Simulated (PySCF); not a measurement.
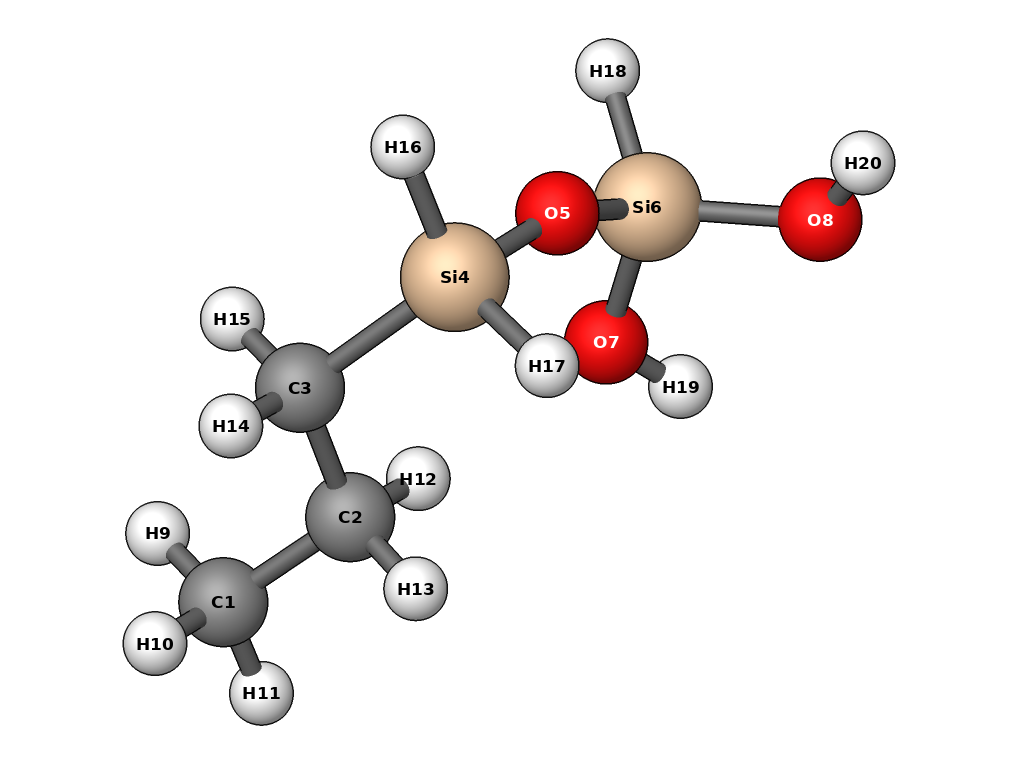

Every bond is drawn as one stick. Computed geometry: GFN2-xTB optimisation. No frequency run is at hand to confirm it as a minimum. Method: PBE0/pcSseg-1 (PySCF 2.14.0).

List the Mayer bond orders of C1–C2, C2–C3, C3–Si4, Si4–O5, O5–Si6, Si6–O7, Si6–O8 (bonds between heavy atoms, one of each equivalent set).

```tsv
bond	Mayer order	length (Å)
C1–C2	1.07	1.525
C2–C3	1.03	1.529
C3–Si4	0.91	1.899
Si4–O5	0.91	1.621
O5–Si6	0.97	1.614
Si6–O7	1.03	1.618
Si6–O8	1.05	1.627
```

The geometry is semi-empirical. Around Si such bond lengths and angles can be off by a tenth of an ångström or more and by several degrees, and values that hang on the shape move with them.

The PBE0/pcSseg-1 NMR shielding run behind this (20 atoms in its input) needed 74 s of wall time on one thread of Arm Neoverse N1, with a peak memory of 0.95 GiB. The host was shared, so the time is rough.
